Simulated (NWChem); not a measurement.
**the pair GaH2OF···C2H3N, step by step**

We compute a single-point energy (singlet C2H5FGaNO, BLYP-D3(0)/6-31G*), then the energy (singlet GaH2OF, BLYP-D3(0)/6-31G*), then a single-point energy (singlet C2H3N, BLYP-D3(0)/6-31G*), then a single-point energy (singlet GaH2OF, BLYP-D3(0)/6-31G*), then a single-point energy (singlet C2H3N, BLYP-D3(0)/6-31G*) of C2H5FGaNO and its partners. 

The results are computed with NWChem 7.3.0.

### Step 1. The molecule

C2H5FGaNO has 11 atoms, charge 0, and is taken as a singlet. The two molecules were placed rigidly side by side, at 0.9 times their contact distance; the pair isn't optimised.

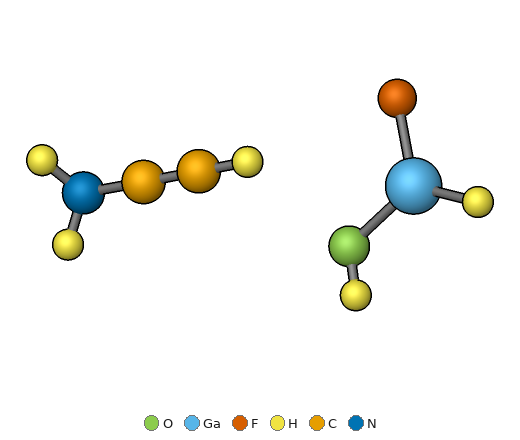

Viewed from a chosen angle; oxygen green, gallium blue, fluorine orange, hydrogen yellow, carbon amber, nitrogen blue.

### Step 2. A single-point energy at BLYP-D3(0)/6-31G(d) (spherical functions) (run 1)

Input file work.nw:

```
start work
title "C2H5FGaNO"
memory stack 880 mb heap 220 mb global 1100 mb

geometry units angstroms noautosym nocenter noautoz
  O     -1.140400    -0.573960    -0.275540
  Ga     0.373700     0.295240     0.023860
  F      0.428300     1.792540    -0.872940
  H     -1.220600    -1.405960     0.195460
  H      1.559000    -0.107860     0.929160
  C     -3.528720     1.412630    -0.843520
  C     -4.637150     1.377460    -1.306760
  N     -5.849040     1.336820    -1.885600
  H     -2.550600     1.443650    -0.429610
  H     -6.376640     0.494720    -1.711280
  H     -6.407370     2.168390    -1.764400
end

basis "ao basis" spherical bse
  * library 6-31G*
end

dft
  xc becke88 lyp
  disp vdw 3
  grid fine
  convergence energy 1e-08
  iterations 100
  mulliken
  print low
end

task dft
```

On the command line:

```
$ nwchem work.nw > work.out
```

Output:

```text
[...]
 d= 0,ls=0.0,diis     1  -2233.3703639826 -2.61D+03  2.78D-02  1.49D+00     2.9
[...]
 d= 0,ls=0.0,diis    12  -2233.5603548516 -3.32D-09  3.42D-07  3.19D-09    24.8
         Total DFT energy =    -2233.560354851616
      One electron energy =    -3854.253431742204
           Coulomb energy =     1358.785917841358
    Exchange-Corr. energy =     -113.722960918336
 Nuclear repulsion energy =      375.635615365978
    Dispersion correction =       -0.005495398412
[...]
      Total Density - Mulliken Population Analysis
     ---------------------------------------------
    Atom       Charge   Shell Charges
 -----------   ------   -------------------------------------------------------
    1 O    8     8.63   2.00  0.91  2.90  0.96  1.84  0.02
    2 Ga  31    30.49   2.00  2.00  6.00  2.00  5.99  1.07  1.14  0.02  0.10  6.80  2.93  0.44
    3 F    9     9.38   2.00  0.93  3.29  1.04  2.11  0.01
    4 H    1     0.59   0.48  0.11
    5 H    1     0.91   0.48  0.43
    6 C    6     6.29   2.00  0.67  2.05  0.61  0.94  0.02
    7 C    6     5.77   2.00  0.67  2.06  0.42  0.58  0.05
    8 N    7     7.74   2.00  0.77  2.58  0.86  1.50  0.03
    9 H    1     0.84   0.52  0.33
   10 H    1     0.68   0.51  0.17
[...]
```

Wall time 26 s (1 thread of AMD EPYC 9R45 (Zen 5), shared host); peak memory 0.13 GiB.

### Step 3. GaH2OF: a single-point energy at BLYP-D3(0)/6-31G(d) (spherical functions) (run 2)

Input file work.nw:

```
start work
title "FGaH2O BLYP"
memory total 2200 mb
charge 0
geometry units angstrom noautosym nocenter noautoz
  O    -1.140400   -0.573960   -0.275540
  Ga    0.373700    0.295240    0.023860
  F     0.428300    1.792540   -0.872940
  H    -1.220600   -1.405960    0.195460
  H     1.559000   -0.107860    0.929160
end
basis spherical bse
  * library 6-31G*
end
dft
  xc becke88 lyp
  disp vdw 3
  grid fine
  convergence energy 1e-08
  maxiter 100
  mulliken
  noprint "final vectors analysis"
end
task dft energy
```

On the command line:

```
$ nwchem work.nw > work.out
```

Output:

```text
[...]
          Wavefunction type:  closed shell.
          No. of atoms     :     5
          No. of electrons :    50
[...]
          Charge           :     0
          Spin multiplicity:     1
[...]
          AO basis - number of functions:    64
[...]
              XC Information
              --------------
                    Becke 1988 Exchange Functional  1.000
              Lee-Yang-Parr Correlation Functional  1.000
[...]
 d= 0,ls=0.0,diis     1  -2100.7926668563 -2.30D+03  4.42D-02  1.09D+00     1.2
[...]
 d= 0,ls=0.0,diis    11  -2100.9353968359 -1.02D-09  6.14D-07  2.81D-09     8.7
         Total DFT energy =    -2100.935396835882
      One electron energy =    -3322.495737329037
           Coulomb energy =     1118.128722296153
    Exchange-Corr. energy =      -94.906273839770
 Nuclear repulsion energy =      198.339118614771
    Dispersion correction =       -0.001226578000
[...]
      Total Density - Mulliken Population Analysis
     ---------------------------------------------
    Atom       Charge   Shell Charges
 -----------   ------   -------------------------------------------------------
    1 O    8     8.63   2.00  0.91  2.90  0.96  1.84  0.02
    2 Ga  31    30.49   2.00  2.00  6.00  2.00  5.99  1.06  1.13  0.03  0.10  6.80  2.93  0.44
    3 F    9     9.38   2.00  0.93  3.29  1.04  2.11  0.01
    4 H    1     0.59   0.48  0.11
    5 H    1     0.91   0.48  0.44
[...]
```

Wall time 9.3 s (1 thread of AMD EPYC 9R45 (Zen 5), shared host); peak memory 0.12 GiB.

### Step 4. C2H3N: the energy at BLYP-D3(0)/6-31G(d) (spherical functions) (run 3)

Input file c2h3n.nw:

```
start c2h3n
title "C2H3N BLYP"
memory total 2200 mb

geometry units bohr noautosym nocenter noautoz
 C  -6.66831437  2.66948382 -1.59402178
 C  -8.76294350  2.60302215 -2.46941851
 N  -11.05308369  2.52622368 -3.56326758
 H  -4.81993545  2.72810312 -0.81184524
 H  -12.05010320  0.93488531 -3.23385052
 H  -12.10817448  4.09766323 -3.33423277
end

basis spherical bse
 * library 6-31G*
end

dft
 xc becke88 lyp
 disp vdw 3
 grid fine
 convergence energy 1e-08
 maxiter 100
 mulliken
 noprint "final vectors analysis"
end

task dft energy
```

On the command line:

```
$ nwchem c2h3n.nw > c2h3n.out
```

Output:

```text
[...]
          Wavefunction type:  closed shell.
          No. of atoms     :     6
          No. of electrons :    22
[...]
          Charge           :     0
          Spin multiplicity:     1
[...]
          AO basis - number of functions:    48
[...]
              XC Information
              --------------
                    Becke 1988 Exchange Functional  1.000
              Lee-Yang-Parr Correlation Functional  1.000
[...]
 d= 0,ls=0.0,diis     1   -132.5774853991 -1.92D+02  1.89D-02  3.91D-01     0.4
[...]
 d= 0,ls=0.0,diis    10   -132.6229078218 -6.84D-09  1.08D-06  2.56D-09     3.0
         Total DFT energy =     -132.622907821791
      One electron energy =     -296.287774206157
           Coulomb energy =      122.797194404978
    Exchange-Corr. energy =      -18.814477827858
 Nuclear repulsion energy =       59.683415967294
    Dispersion correction =       -0.001266160049
[...]
      Total Density - Mulliken Population Analysis
     ---------------------------------------------
    Atom       Charge   Shell Charges
 -----------   ------   -------------------------------------------------------
    1 C    6     6.33   2.00  0.67  2.05  0.63  0.96  0.02
    2 C    6     5.71   2.00  0.67  2.05  0.40  0.54  0.05
    3 N    7     7.74   2.00  0.77  2.58  0.86  1.50  0.03
    4 H    1     0.87   0.52  0.35
    5 H    1     0.68   0.51  0.17
    6 H    1     0.68   0.51  0.17
[...]
```

It took 3.6 s on 1 thread of AMD EPYC 9R45 (Zen 5), shared host; peak memory 0.12 GiB.

### Step 5. GaH2OF among ghost functions: the energy at BLYP-D3(0)/6-31G(d) (spherical functions, with ghost functions) (run 4)

Input file job.nw:

```
start job
title "FGaH2O BLYP"
memory total 2200 mb

geometry units au noautosym nocenter noautoz
   O   -2.15504367  -1.08462721  -0.52069514
   Ga   0.70619065   0.55792274   0.04508887
   F    0.80936970   3.38740967  -1.64961752
   H   -2.30659971  -2.65687934   0.36936587
   H    2.94608303  -0.20382586   1.75585793
   bqC     -6.668314     2.669484    -1.594022
   bqC     -8.762943     2.603022    -2.469419
   bqN    -11.053084     2.526224    -3.563268
   bqH     -4.819935     2.728103    -0.811845
   bqH    -12.050103     0.934885    -3.233851
   bqH    -12.108174     4.097663    -3.334233
end

basis spherical bse
   O library 6-31G*
   Ga library 6-31G*
   F library 6-31G*
   H library 6-31G*
   bqC library C 6-31G*
   bqN library N 6-31G*
   bqH library H 6-31G*
end

dft
   xc becke88 lyp
   disp vdw 3
   grid fine
   convergence energy 1e-08
   maxiter 100
   mulliken
   noprint "final vectors analysis"
end

task dft energy
```

On the command line:

```
$ nwchem job.nw > job.out
```

Output:

```text
[...]
          Wavefunction type:  closed shell.
          No. of atoms     :    11
          No. of electrons :    50
[...]
          Charge           :     0
          Spin multiplicity:     1
[...]
          AO basis - number of functions:   112
[...]
              XC Information
              --------------
                    Becke 1988 Exchange Functional  1.000
              Lee-Yang-Parr Correlation Functional  1.000
[...]
 d= 0,ls=0.0,diis     1  -2100.7940172001 -2.30D+03  2.57D-02  1.09D+00     2.7
[...]
 d= 0,ls=0.0,diis    11  -2100.9366982480 -1.47D-09  3.66D-07  2.84D-09    22.3
         Total DFT energy =    -2100.936698247954
      One electron energy =    -3322.467142133691
           Coulomb energy =     1118.096739553623
    Exchange-Corr. energy =      -94.904173358318
 Nuclear repulsion energy =      198.339104268125
    Dispersion correction =       -0.001226577692
[...]
      Total Density - Mulliken Population Analysis
     ---------------------------------------------
    Atom       Charge   Shell Charges
 -----------   ------   -------------------------------------------------------
    1 O    8     8.63   2.00  0.91  2.90  0.96  1.84  0.02
    2 Ga  31    30.48   2.00  2.00  6.00  2.00  5.99  1.07  1.14  0.02  0.10  6.80  2.93  0.44
    3 F    9     9.38   2.00  0.93  3.29  1.04  2.11  0.01
    4 H    1     0.59   0.48  0.11
    5 H    1     0.91   0.48  0.43
    6 X    0     0.00  -0.00 -0.00 -0.00  0.00 -0.00  0.00
    7 X    0    -0.00  -0.00  0.00 -0.00 -0.00 -0.00 -0.00
    8 X    0    -0.00  -0.00  0.00 -0.00 -0.00 -0.00 -0.00
    9 X    0     0.01  -0.00  0.01
   10 X    0    -0.00  -0.00 -0.00
[...]
```

It took 23 s on 1 thread of AMD EPYC 9R45 (Zen 5), shared host; peak memory 0.13 GiB.

### Step 6. C2H3N among ghost functions: the energy at BLYP-D3(0)/6-31G(d) (spherical functions, with ghost functions) (run 5)

Input file run.nw:

```
start run
title "C2H3N"
memory 2200 mb
geometry units angstroms noautosym nocenter noautoz
  C    -3.528720    1.412630   -0.843520
  C    -4.637150    1.377460   -1.306760
  N    -5.849040    1.336820   -1.885600
  H    -2.550600    1.443650   -0.429610
  H    -6.376640    0.494720   -1.711280
  H    -6.407370    2.168390   -1.764400
  bqO     -1.140400    -0.573960    -0.275540
  bqGa     0.373700     0.295240     0.023860
  bqF      0.428300     1.792540    -0.872940
  bqH     -1.220600    -1.405960     0.195460
  bqH      1.559000    -0.107860     0.929160
end
basis spherical bse
  C library 6-31G*
  N library 6-31G*
  H library 6-31G*
  bqO library O 6-31G*
  bqGa library Ga 6-31G*
  bqF library F 6-31G*
  bqH library H 6-31G*
end
dft
  xc becke88 lyp
  disp vdw 3
  grid fine
  convergence energy 1e-08
  iterations 100
  mulliken
  noprint "final vectors analysis"
end
task dft
```

On the command line:

```
$ nwchem run.nw > run.out
```

Output:

```text
[...]
          Wavefunction type:  closed shell.
          No. of atoms     :    11
          No. of electrons :    22
[...]
          Charge           :     0
          Spin multiplicity:     1
[...]
          AO basis - number of functions:   112
[...]
              XC Information
              --------------
                    Becke 1988 Exchange Functional  1.000
              Lee-Yang-Parr Correlation Functional  1.000
[...]
 d= 0,ls=0.0,diis     1   -132.5780777766 -1.92D+02  8.25D-03  3.92D-01     2.1
[...]
 d= 0,ls=0.0,diis    10   -132.6235709061 -7.61D-09  6.10D-07  5.40D-09    18.4
         Total DFT energy =     -132.623570906077
      One electron energy =     -296.266777494698
           Coulomb energy =      122.773499892224
    Exchange-Corr. energy =      -18.812447410552
 Nuclear repulsion energy =       59.683420266963
    Dispersion correction =       -0.001266160014
[...]
      Total Density - Mulliken Population Analysis
     ---------------------------------------------
    Atom       Charge   Shell Charges
 -----------   ------   -------------------------------------------------------
    1 C    6     6.31   2.00  0.67  2.05  0.59  0.98  0.02
    2 C    6     5.76   2.00  0.67  2.05  0.42  0.56  0.05
    3 N    7     7.74   2.00  0.77  2.58  0.86  1.50  0.03
    4 H    1     0.83   0.52  0.32
    5 H    1     0.68   0.51  0.17
    6 H    1     0.68   0.51  0.17
    7 X    0     0.00   0.00 -0.00 -0.00 -0.00  0.00 -0.00
    8 X    0     0.01  -0.00 -0.00 -0.00 -0.00 -0.00 -0.00 -0.00  0.00  0.01 -0.00  0.00 -0.00
    9 X    0    -0.00   0.00  0.00 -0.00 -0.00  0.00 -0.00
   10 X    0    -0.00   0.00 -0.00
[...]
```

It took 19 s on 1 thread of AMD EPYC 9R45 (Zen 5), shared host; peak memory 0.13 GiB.

### Step 7. What came out

```
                                                                                                                   quantity           value
                                                                                     run 1, BLYP-D3(0)/6-31G*: total energy  -2233.56035 Eh
                                                                                run 1, BLYP-D3(0)/6-31G*: dispersion energy   -14.43 kJ/mol
                                                                                                       GaH2OF: total energy  -2100.93540 Eh
                                                                                                      GaH2OF: dipole moment          3.16 D
                                                                                                  GaH2OF: dispersion energy    -3.22 kJ/mol
                                                                                                        C2H3N: total energy   -132.62291 Eh
                                                                                                       C2H3N: dipole moment          1.90 D
                                                                                                   C2H3N: dispersion energy    -3.32 kJ/mol
                                                                                 GaH2OF among ghost functions: total energy  -2100.93670 Eh
                                                                                GaH2OF among ghost functions: dipole moment          3.21 D
                                                                            GaH2OF among ghost functions: dispersion energy    -3.22 kJ/mol
                                                                                  C2H3N among ghost functions: total energy   -132.62357 Eh
                                                                                 C2H3N among ghost functions: dipole moment          1.97 D
                                                                             C2H3N among ghost functions: dispersion energy    -3.32 kJ/mol
              interaction energy of the rigid parts GaH2OF and C2H3N (parts in their own basis; closest atoms 2.47 Å apart)       -0.056 eV
interaction energy of the rigid parts GaH2OF and C2H3N (parts in the whole basis, counterpoise; closest atoms 2.47 Å apart)       -0.002 eV
```

**Reading.** The interaction energy of the rigid parts GaH2OF and C2H3N (parts in their own basis; closest atoms 2.47 Å apart) is −0.06 eV (−1.3 kcal/mol): the parts attract. Without counterpoise this holds the superposition error of the basis. The interaction energy of the rigid parts GaH2OF and C2H3N (parts in the whole basis, counterpoise; closest atoms 2.47 Å apart) is −0.00 eV (−0.1 kcal/mol). The basis-set superposition error is 5.2 kJ/mol.
